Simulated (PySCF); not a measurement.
```xyz
11
charge 0, multiplicity 1
F     1.1220   -0.4896    1.3156
C     1.3250    0.2637    0.2832
C     0.1120   -0.2143   -0.6149
C    -1.0854   -0.1543    0.3197
Br   -1.7749    1.7103    0.0809
H     2.3641   -0.0602   -0.1846
H     1.3174    1.3299    0.4699
H    -0.2786    0.5160   -1.5707
H     0.2504   -1.2302   -1.1963
H    -0.8899   -0.2324    1.4138
H    -2.0814   -0.9485    0.3784
```

Geometry: a distorted geometry made from a computed GFN2-xTB structure, not a minimum.

Describe the molecule in this file.

It has 11 atoms: 3 carbon, 6 hydrogen, 1 bromine and 1 fluorine (C3H6BrF). SMILES: `FCCCBr`. It has no ring. Among its groups: C–F bond, C–Br bond. Coordination, clear cases only: 2 C tetrahedral.

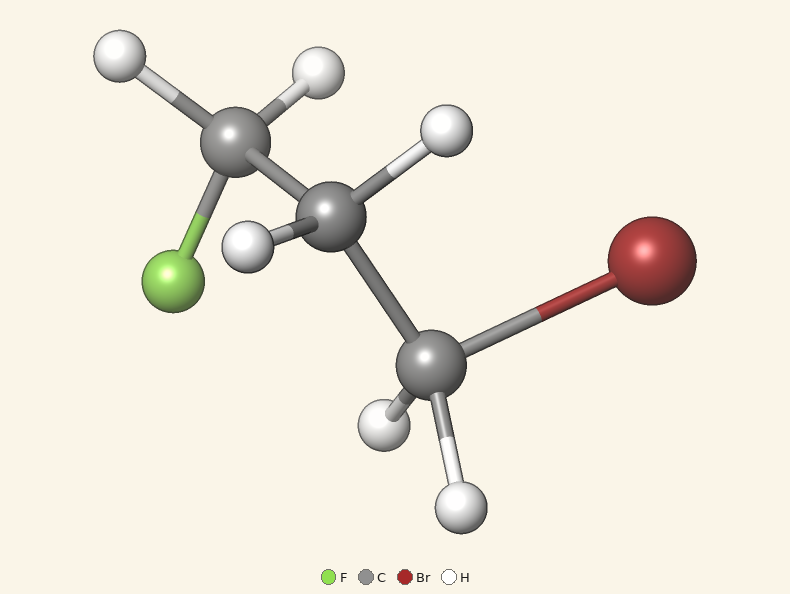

Run time: the TDDFT CAM-B3LYP/def2-SVPD run behind this (11 atoms in its input) took 29 s of wall time on one thread (processor not recorded).
